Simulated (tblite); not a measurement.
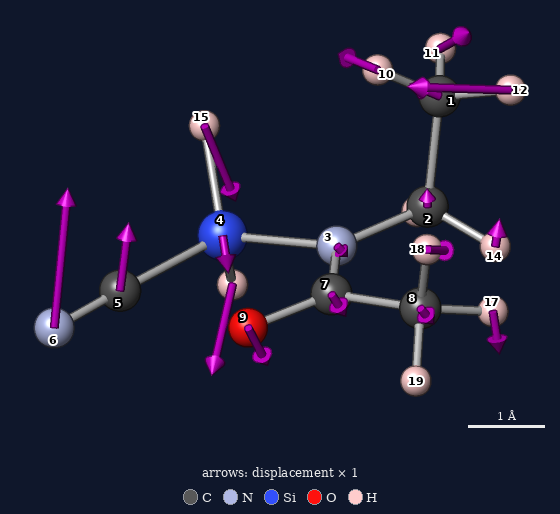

A relaxation of C5H10N2OSi. The starting structure is drawn; purple arrows show the displacements, at their true length. The two geometries are superimposed by the best rigid fit.

A ball-and-stick model, seen from a free direction.

Level of theory: GFN2-xTB geometry optimisation, gas phase (tblite 0.8.0). 

Q: Describe the change and its energy.

A: The largest move after the best rigid fit is that of an N atom, 1.90 Å. Largest moves by element: N 1.90 Å, H 1.60 Å, C 0.95 Å, O 0.83 Å, Si 0.52 Å. Near-neighbour distances that change, for instance: O–Si 2.936 → 2.393 Å, C–N 1.410 → 1.336 Å, C–Si 1.806 → 1.864 Å, C–O 1.270 → 1.231 Å. Bond angles that change, for instance: Si–N–C 117.7° → 105.2°, C–N–Si 117.4° → 128.3°, C–C–O 115.7° → 123.1°. Among other motions, groups turn about N–Si by about 65°, C–C by about 60°, C–C by about 40°. After 242 geometry steps the energy has fallen by 94.0 kJ/mol. The run took 3.4 s on 1 thread of Arm Neoverse N1, on a shared host.
